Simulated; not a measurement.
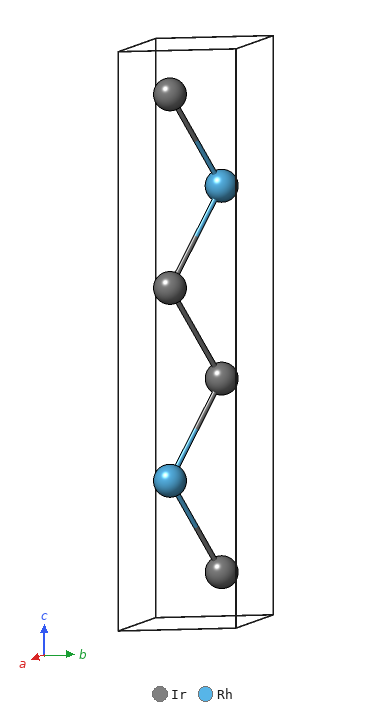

The figure gives a ball-and-stick picture of the atoms, viewed slightly off an axis. The edges of the conventional unit cell are marked.

Ir2Rh, space group P6_3/mmc (No. 194), a = 2.740 Å, b = 2.740 Å, c = 13.288 Å, α = 90.00°, β = 90.00°, γ = 120.00°. The cell started as a structure type filled with these elements by a generator (whether the compound takes this form wasn't checked). Earlier steps of the study may have refined or changed the cell and positions. It was run through an electronic-structure code as a DFT input.

This one geometry was computed with an electronic-structure code (DFT, plane waves, PAW) at three levels of theory: PBE, r2SCAN and PBE with spin-orbit coupling.

Q: Which level gives the highest pressure at this volume, and what does that say about its equilibrium volume?

A: Highest: PBE with spin-orbit coupling (0.6 GPa), which points to the largest equilibrium volume. Lowest, with the smallest volume: r2SCAN (-7.0 GPa). Levels within 0.5 GPa of each other can't be told apart.

Q: How does the band gap change with the level of theory?

A: All levels give a metal.

Q: Collect the results in a table.

A:
| level | cutoff (eV) | k-mesh of the run's cell | gap (eV) | pressure (GPa) |
| --- | --- | --- | --- | --- |
| PBE | 420 | 18×18×4 | metal | 0.0 |
| r2SCAN | 500 | 18×18×4 | metal | -7.0 |
| PBE with spin-orbit coupling | 420 | 18×18×4 | metal | 0.6 |

Gaps are taken on the k-mesh, the band path or extra points of each run.

Wall-clock times with 6 atoms in the input: PBE single point, 32 s; r2SCAN single point, 57 s; PBE single point with spin-orbit coupling, 2.7 min. They ran on 4 threads of Arm Neoverse V2. Launch command: `dft run input.yaml --threads 4 --pin off --max-ram 8192MiB --backend cpu --events-out ev --progress --plain --runs-dir out`. The times give a sense of scale, and aren't a controlled comparison. The hosts were shared, so the times are rough. The program was a development build.
